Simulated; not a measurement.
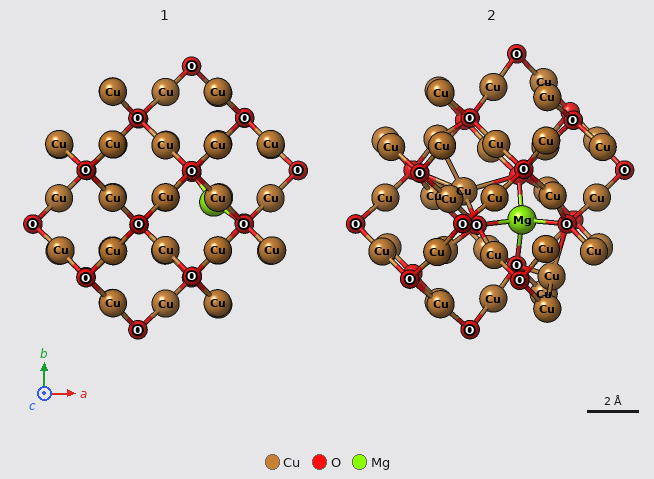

Two geometries of a defect cell of composition Cu32O16Mg (cell charge +1), drawn at one scale. One is the start of a relaxation, the other its converged end. A ball-and-stick model of the atoms within 5.8 Å of the atom that moves most (axes of the cell of the calculation (origin shifted)), seen along the c axis.

The calculation used DFT, PBEsol, PAW, plane waves. Set-up: plane-wave cutoff 420 eV; k-point mesh 1 × 1 × 1; mesh shifted by (0.25, 0.25, 0.25); collinear spin; atoms relaxed in a fixed cell; force threshold 0.03 eV/Å; at most 80 steps.

**Which one is relaxed?**

Structure 2 is the relaxed one. The energy falls by 6.310 eV per cell of the calculation in 12 geometry steps. The largest force component goes from 6.7 to 0.017 eV/Å. The atom that moves furthest is a Cu atom (1.26 Å roughly along [−3 1 −1]). Largest moves by element: Cu 1.26 Å, Mg 1.04 Å, O 0.51 Å. The cell stays as it was. Among the contacts that change: Mg–O 3.334 → 2.047 Å, Mg–O 3.279 → 2.063 Å, Cu–O 3.480 → 2.292 Å, Cu–Mg 2.276 → 3.123 Å. New bonds form, among them: Cu–O (3.48 → 2.29 Å), Mg–O (3.28 → 2.06 Å), Mg–O (3.33 → 2.05 Å). Among the angles between lasting bonds that change: O–Cu–O 178.5° → 94.3°, O–Cu–O 177.9° → 97.5°, Cu–O–Cu 109.2° → 174.4°. Cost: 12 s on 1 × NVIDIA GB200 with 8 threads of Arm Neoverse-V2, peak memory 1.9 GiB.

Limits of the set-up: the periodic images lie only 8.4 Å apart, so the values are limited by the cell's size; the cell is charged, on a uniform background, and energies carry no finite-size correction.
